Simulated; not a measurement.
## Electronic structure of H₄O₃STi (SMILES [OH][Ti]([OH])([OH])[SH]) in real space

The calculation's input:

```
crystal:
  periodic: [false, false, false]
  atoms:
    - {symbol: O, position_ang: [-0.203133, 1.308294, -1.266506]}
    - {symbol: Ti, position_ang: [0.243366, 0.048114, -0.072466]}
    - {symbol: O, position_ang: [2.010755, -0.217242, -0.019445]}
    - {symbol: O, position_ang: [-0.620655, -1.470172, -0.435471]}
    - {symbol: S, position_ang: [-0.357128, 0.735583, 2.051531]}
    - {symbol: H, position_ang: [-0.860828, 1.309663, -1.963298]}
    - {symbol: H, position_ang: [2.536010, -1.016881, 0.033194]}
    - {symbol: H, position_ang: [-1.181373, -2.067095, 0.060146]}
    - {symbol: H, position_ang: [-1.478614, 1.323434, 1.595215]}
basis:
  gaussian: {orbitals: def2-TZVPP}
hamiltonian: {xc: pbe0, dispersion: d4}
output: {orbitals: {seedname: orbitals}}
```

Run with:

```sh
dft run in.yaml --threads 4 --pin off --events-out ev --progress --plain --max-ram 10444MiB
```

Geometry: PBE0-D4/def2-TZVP.

Method: RKS PBE0-D4/def2-TZVPP.

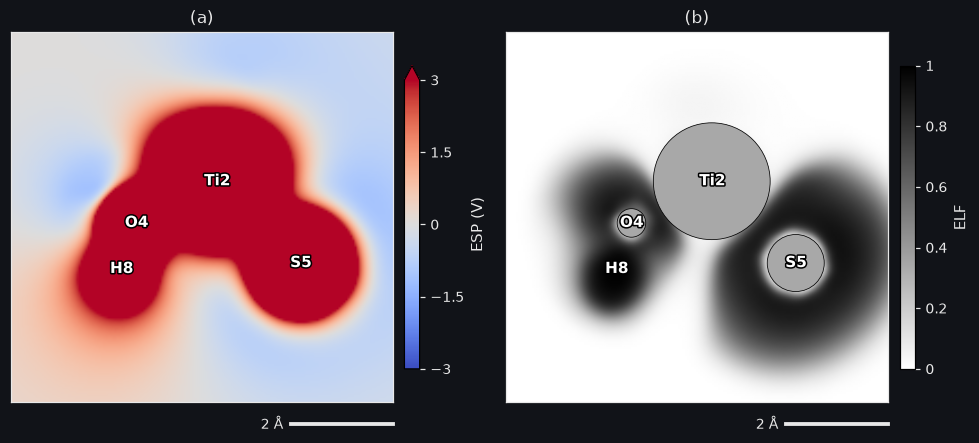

Figure 1. (a) molecular electrostatic potential; (b) electron localisation function on the plane of atoms O4, Ti2 and S5. Grey discs cover the atomic cores in the ELF map.

What does the map show?

Answer. The section cuts through Ti, O, S and H sites. Ti–O (1.78 Å): the ELF peaks at about 0.85 in the valence shell of O, 0.5 Å from its nucleus, and is about 0.25 at the midpoint. Ti–S (2.31 Å): the ELF peaks at about 0.90 in the valence shell of S, 0.9 Å from its nucleus, and is about 0.60 at the midpoint. O–H (0.96 Å): the ELF climbs to about 1 towards the hydrogen, as it does in any bond to H (an ordinary covalent bond to hydrogen). In this plane, outside the dense part of the molecule, the potential is most negative (−1.1 V) near O4.

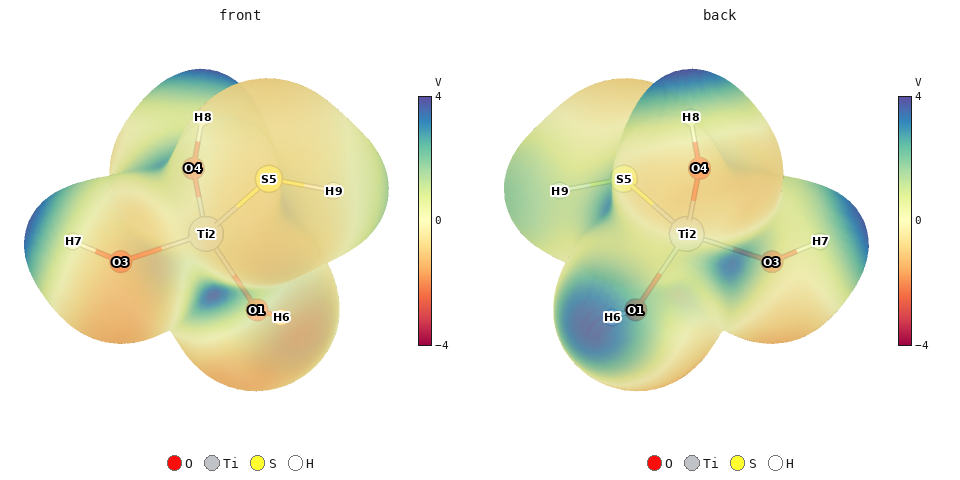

Figure 2. The molecular electrostatic potential painted on the density surface at 0.004 e/bohr³, seen from the front and from behind; the colour scale runs from red (negative) to blue (positive).

Where is the surface potential most negative and most positive?

Answer. The most negative region (about −1.4 V) lies over O1 and O3, the most positive (about +3.7 V) over Ti2, H6, H7 and H8.

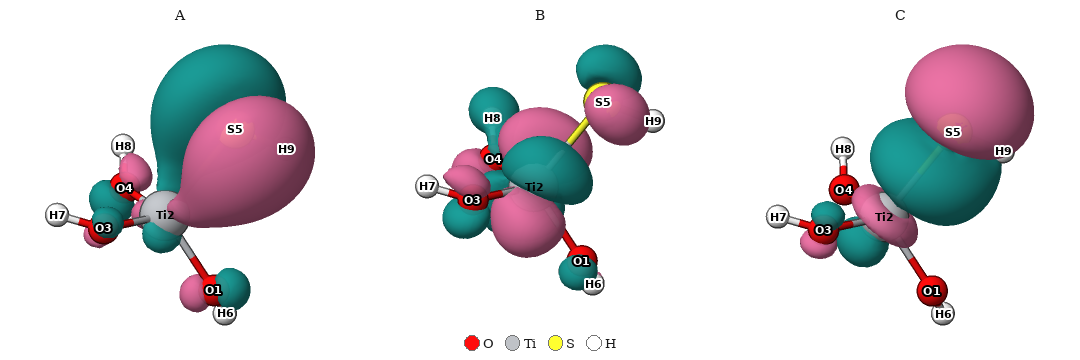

Figure 3. Three frontier orbitals at ±0.1 Å⁻³ᐟ² (teal and pink are the two phases), in no order.

Order the three orbitals by energy and name them.

Answer. C is the HOMO−1 (−8.42 eV). By Hirshfeld shares it lies mainly on S5 (about 75 %) and Ti2 (about 20 %). A is the HOMO (−7.31 eV). Its weight (Hirshfeld) is mainly on S5 (about 80 %) and Ti2 (about 10 %); largely a lone pair of S5. B is the LUMO (−1.77 eV). It lies mainly on Ti2 (about 75 %), S5 (about 10 %) and O4 (about 5 %).

What is the HOMO–LUMO gap?

Answer. 5.54 eV between the orbital energies.

Timing: a run of the PBE0-D4/def2-TZVPP single point behind this (9 atoms in its input) took 4.5 s on 4 threads of Arm Neoverse V1. The host was shared, and the program was a development build.
